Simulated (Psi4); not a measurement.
## Single-point calculation of CH₆BNO₂

System: CH₆BNO₂.
Method: PBE0/def2-TZVP, RKS, dispersion D4 (Psi4 1.11).

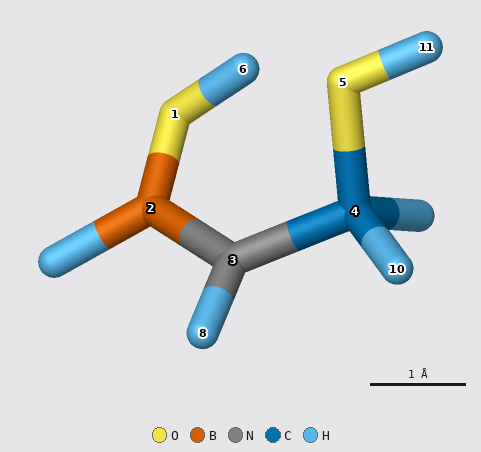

*The structure (stick view, seen at a tilt; atoms are numbered from 1 in the order of the input).*

The input (job.in):
```
memory 1600 MB

molecule geom {
  O
  B 1 r2
  N 2 r3 1 a3
  C 3 r4 2 a4 1 d4
  O 4 r5 3 a5 2 d5
  H 1 r6 2 a6 3 d6
  H 2 r7 1 a7 6 d7
  H 3 r8 2 a8 1 d8
  H 4 r9 3 a9 8 d9
  H 4 r10 9 a10 5 d10
  H 5 r11 4 a11 10 d11

  r2 = 1.157699
  r3 = 1.415858
  a3 = 121.84542
  r4 = 1.422512
  a4 = 124.49314
  d4 = -5.33676
  r5 = 1.424171
  a5 = 109.12681
  d5 = 57.65575
  r6 = 0.964507
  a6 = 111.36355
  d6 = -14.43002
  r7 = 1.197168
  a7 = 118.8318
  d7 = 166.13259
  r8 = 1.0039
  a8 = 119.60246
  d8 = 170.05091
  r9 = 1.099885
  a9 = 110.58218
  d9 = 122.56055
  r10 = 1.095524
  a10 = 108.23494
  d10 = -120.31523
  r11 = 0.961843
  a11 = 108.38129
  d11 = 66.20167
  symmetry c1
}

set basis def2-TZVP

result, w = energy("pbe0-d4", return_wfn=True)
```

Machine: 1 thread of Intel Xeon (Granite Rapids), 64 GiB of memory available, shared host.

Launched with:
```bash
psi4 -n 1 job.in job.out
```

Log:
```
Psi4 1.11 release

   => Loading Basis Set <=

    Name: DEF2-TZVP
    Role: ORBITAL
    Keyword: BASIS

   => PBE0-D4(BJ,EEQ)ATM: Empirical Dispersion <=

        a1 =       0.400856
        a2 =       5.029288
       alp =      16.000000
        s6 =       1.000000
        s8 =       1.200655
        s9 =       1.000000
        ga =       3.000000
        gc =       2.000000
        wf =       6.000000

         ---------------------------------------------------------
                                   SCF
                              RKS Reference
                        1 Threads,   1525 MiB Core
         ---------------------------------------------------------

  ==> Geometry <==

    Molecular point group: c1
    Full point group: C1

    Geometry (in Angstrom), charge = 0, multiplicity = 1:

       Center              X                  Y                   Z               Mass
    ------------   -----------------  -----------------  -----------------  -----------------
         O           -0.185350777296     1.338666954409    -0.921844305367    15.994914619570
         B           -0.185350777296     1.338666954409     0.235854694633    11.009305360000
         N           -0.185350777296     0.135931414407     0.982902950759    14.003074004430
         C           -0.294397412343    -1.164312605749     0.416321350655    12.000000000000
         O            0.763772674559    -1.356793302413    -0.517215089897    15.994914619570
         H            0.038486635574     0.468770217184    -1.273199157638     1.007825032230
         H           -0.195648861955     2.387382448257     0.813176946619     1.007825032230
         H           -0.034543276513     0.168295194428     1.974883239600     1.007825032230
         H           -1.253890940423    -1.277849267182    -0.109253200963     1.007825032230
         H           -0.249175207817    -1.914662563422     1.213254677737     1.007825032230
         H            0.620204220436    -2.193030661886    -0.970246142091     1.007825032230

  Running in c1 symmetry.

  Rotational constants: A =      0.32107  B =      0.13841  C =      0.10533 [cm^-1]
  Rotational constants: A =   9625.33760  B =   4149.57097  C =   3157.84537 [MHz]
  Nuclear repulsion =  182.427830727794344

  Charge       = 0
  Multiplicity = 1
  Electrons    = 40
  Nalpha       = 20
  Nbeta        = 20

  ==> Algorithm <==

  SCF Algorithm Type is DF.
  DIIS enabled.
  MOM disabled.
  Fractional occupation disabled.
  Guess Type is SAD.
  Energy threshold   = 1.00e-06
  Density threshold  = 1.00e-06
  Integral threshold = 1.00e-12

  ==> Primary Basis <==

  Basis Set: DEF2-TZVP
    Blend: DEF2-TZVP
    Number of shells: 79
    Number of basis functions: 191
    Number of Cartesian functions: 216
    Spherical Harmonics?: true
    Max angular momentum: 3

  ==> DFT Potential <==

   => LibXC <=

    Version 7.1.2

   => Composite Functional: PBE0-D4BJEEQATM <=

    PBE0-d4bjeeqatm Hyb-GGA Exchange-Correlation Functional

    Deriv               =              1
    GGA                 =           TRUE
    Meta                =          FALSE

    Exchange Hybrid     =           TRUE
    MP2 Hybrid          =          FALSE

   => Exchange Functionals <=

    0.7500   Perdew, Burke & Ernzerhof

   => Exact (HF) Exchange <=

    0.2500               HF

   => Correlation Functionals <=

    1.0000   Perdew, Burke & Ernzerhof

   => LibXC Density Thresholds  <==

    XC_HYB_GGA_XC_PBEH:  1.00E-15

   => Molecular Quadrature <=

    Radial Scheme          =       TREUTLER
    Pruning Scheme         =           NONE
    Nuclear Scheme         =       TREUTLER

    Blocking Scheme        =         OCTREE
    BS radius alpha        =              1
    Pruning alpha          =              1
    Radial Points          =             75
    Spherical Points       =            302
    Total Points           =         236158
    Total Blocks           =           1802
    Max Points             =            256
    Max Functions          =            187
    Weights Tolerance      =       1.00E-15

   => Loading Basis Set <=

    Name: (DEF2-TZVP AUX)
    Role: JKFIT
    Keyword: DF_BASIS_SCF

  ==> Integral Setup <==

  DFHelper Memory: AOs need 0.140 GiB; user supplied 0.140 GiB.
  SCF_SUBTYPE=INCORE selected. In-core MEM_DF algorithm will be used.
  Using in-core AOs.

  ==> MemDFJK: Density-Fitted J/K Matrices <==

    J tasked:                   Yes
    K tasked:                   Yes
    wK tasked:                   No
    Memory [MiB]:               143
    Algorithm:                 Core
    Schwarz Cutoff:           1E-12
    Mask sparsity (%):       1.7105
    Fitting Condition:        1E-10

   => Auxiliary Basis Set <=

  Basis Set: (DEF2-TZVP AUX)
    Blend: DEF2-UNIVERSAL-JKFIT
    Number of shells: 161
    Number of basis functions: 489
    Number of Cartesian functions: 577
    Spherical Harmonics?: true
    Max angular momentum: 4

  Cached 50.0% of DFT collocation blocks in 0.510 [GiB].

  Minimum eigenvalue in the overlap matrix is 1.9009521221E-04.
  Reciprocal condition number of the overlap matrix is 2.1828802942E-05.
    Using symmetric orthogonalization.

  ==> Pre-Iterations <==

  SCF Guess: Superposition of Atomic Densities via on-the-fly atomic UHF (no occupation information).

   -------------------------
    Irrep   Nso     Nmo
   -------------------------
     A        191     191
   -------------------------
    Total     191     191
   -------------------------

  ==> Iterations <==

                           Total Energy        Delta E     RMS |[F,P]|

   @DF-RKS iter SAD:  -271.14015067203633   -2.71140e+02   0.00000e+00
   @DF-RKS iter   1:  -271.13710031660673    3.05036e-03   5.72562e-03 DIIS/ADIIS
   @DF-RKS iter   2:  -270.71875055169892    4.18350e-01   7.66900e-03 DIIS/ADIIS
   @DF-RKS iter   3:  -271.60221502442010   -8.83464e-01   5.24344e-04 DIIS/ADIIS
   @DF-RKS iter   4:  -271.60547671985870   -3.26170e-03   2.60401e-04 DIIS/ADIIS
   @DF-RKS iter   5:  -271.60635623054287   -8.79511e-04   8.99430e-05 DIIS
   @DF-RKS iter   6:  -271.60645268146749   -9.64509e-05   1.86977e-05 DIIS
   @DF-RKS iter   7:  -271.60645757212052   -4.89065e-06   5.24933e-06 DIIS
   @DF-RKS iter   8:  -271.60645793937493   -3.67254e-07   1.16756e-06 DIIS
   @DF-RKS iter   9:  -271.60645796122139   -2.18465e-08   3.21155e-07 DIIS
  Energy and wave function converged.

  ==> Post-Iterations <==

   Electrons on quadrature grid:
      Ntotal   =   39.9999865499 ; deviation = -1.345e-05

    Orbital Energies [Eh]
    ---------------------

    Doubly Occupied:

       1A    -19.226306     2A    -19.203737     3A    -14.360666
       4A    -10.307767     5A     -6.747580     6A     -1.104473
       7A     -1.075147     8A     -0.907260     9A     -0.687153
      10A     -0.603500    11A     -0.568098    12A     -0.539112
      13A     -0.494446    14A     -0.455748    15A     -0.421920
      16A     -0.410590    17A     -0.397134    18A     -0.327472
      19A     -0.305936    20A     -0.268759

    Virtual:

      21A      0.020300    22A      0.054423    23A      0.070624
      24A      0.087476    25A      0.096871    26A      0.106020
      27A      0.118714    28A      0.152677    29A      0.165661
      30A      0.175932    31A      0.184531    32A      0.204205
      33A      0.256780    34A      0.279653    35A      0.294017
      36A      0.309109    37A      0.336340    38A      0.370228
      39A      0.399946    40A      0.411957    41A      0.426308
      42A      0.436036    43A      0.452760    44A      0.462798
      45A      0.485183    46A      0.497944    47A      0.503700
      48A      0.518580    49A      0.526594    50A      0.554429
      51A      0.576825    52A      0.592157    53A      0.601300
      54A      0.624810    55A      0.659904    56A      0.686468
      57A      0.731729    58A      0.769522    59A      0.784572
      60A      0.824719    61A      0.837353    62A      0.851557
      63A      0.914870    64A      0.934419    65A      0.948896
      66A      0.989868    67A      1.030601    68A      1.070582
      69A      1.088402    70A      1.131521    71A      1.189039
      72A      1.240218    73A      1.308869    74A      1.335436
      75A      1.393525    76A      1.418907    77A      1.461508
      78A      1.488620    79A      1.540980    80A      1.558592
      81A      1.580736    82A      1.612703    83A      1.624279
      84A      1.643473    85A      1.677423    86A      1.709512
      87A      1.736802    88A      1.757598    89A      1.787847
      90A      1.815574    91A      1.860673    92A      1.869201
      93A      1.910657    94A      1.933196    95A      1.972815
      96A      2.003468    97A      2.045233    98A      2.074902
      99A      2.083909   100A      2.103765   101A      2.160920
     102A      2.177303   103A      2.206963   104A      2.247179
     105A      2.259460   106A      2.289186   107A      2.307288
     108A      2.355696   109A      2.380440   110A      2.400508
     111A      2.412325   112A      2.460248   113A      2.478992
     114A      2.522760   115A      2.579003   116A      2.622677
     117A      2.652076   118A      2.674389   119A      2.675335
     120A      2.725683   121A      2.785192   122A      2.813617
     123A      2.862630   124A      2.894680   125A      2.923326
     126A      2.965415   127A      3.003282   128A      3.028862
     129A      3.071081   130A      3.080757   131A      3.122987
     132A      3.173289   133A      3.187579   134A      3.247891
     135A      3.340165   136A      3.355287   137A      3.384293
     138A      3.441814   139A      3.549709   140A      3.596367
     141A      3.624783   142A      3.713866   143A      3.815670
     144A      3.915296   145A      3.980470   146A      4.074968
     147A      4.135981   148A      4.205783   149A      4.263324
     150A      4.464402   151A      4.479069   152A      4.603567
     153A      4.783506   154A      4.896710   155A      4.933024
     156A      5.017519   157A      5.102871   158A      5.181855
     159A      5.205963   160A      5.300061   161A      5.353312
     162A      5.385114   163A      5.410317   164A      5.452126
     165A      5.490823   166A      5.554901   167A      5.655928
     168A      5.710450   169A      5.786603   170A      5.790647
     171A      5.832103   172A      5.923656   173A      6.101721
     174A      6.284491   175A      6.322041   176A      6.462015
     177A      6.481866   178A      6.554954   179A      6.685353
     180A      6.735851   181A      6.764024   182A      6.821601
     183A      6.971708   184A      7.148927   185A      7.164747
     186A      7.225528   187A     15.665895   188A     22.604584
     189A     32.360208   190A     43.790121   191A     43.814318

    Final Occupation by Irrep:
              A
    DOCC [    20 ]
    NA   [    20 ]
    NB   [    20 ]

  @DF-RKS Final Energy:  -271.60645796122139

   => Energetics <=

    Nuclear Repulsion Energy =            182.4278307277943441
    One-Electron Energy =                -731.8672954179842236
    Two-Electron Energy =                 304.9845728837690331
    DFT Exchange-Correlation Energy =     -27.1460606765443337
    Empirical Dispersion Energy =          -0.0055054782562088
    VV10 Nonlocal Energy =                  0.0000000000000000
    Total Energy =                       -271.6064579612213947

Computation Completed

Properties will be evaluated at   0.000000,   0.000000,   0.000000 [a0]

Properties computed using the SCF density matrix

 Multipole Moments:

 ------------------------------------------------------------------------------------
     Multipole            Electronic (a.u.)      Nuclear  (a.u.)        Total (a.u.)
 ------------------------------------------------------------------------------------

 L = 1.  Multiply by 2.5417464519 to convert [e a0] to [Debye]
 Dipole X            :          0.5780777           -0.8272957           -0.2492180
 Dipole Y            :          2.0862545           -3.4905630           -1.4043085
 Dipole Z            :         -1.2388281            1.3108339            0.0720058
 Magnitude           :                                                    1.4280675

 ------------------------------------------------------------------------------------

	total time  =         13 seconds =       0.22 minutes

    Psi4 run time: 0:00:12.97
```

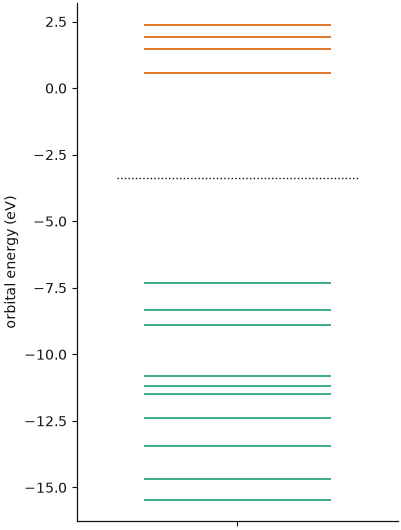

*Orbital energies near the frontier; the dotted line parts filled from empty levels, and levels within 0.02 eV of each other stand side by side.*

Highest filled −7.31 eV, lowest empty 0.55 eV, 7.86 eV apart.

Summary:

| quantity | value |
| --- | --- |
| outcome | converged |
| total energy | −271.606458 hartree |
| dispersion energy | −0.005505 hartree |
| basis functions | 191 |
| HOMO | −7.31 eV |
| LUMO | 0.55 eV |
| dipole moment | 3.63 D |
| wall time | 14 s |
| peak memory | 0.89 GiB |
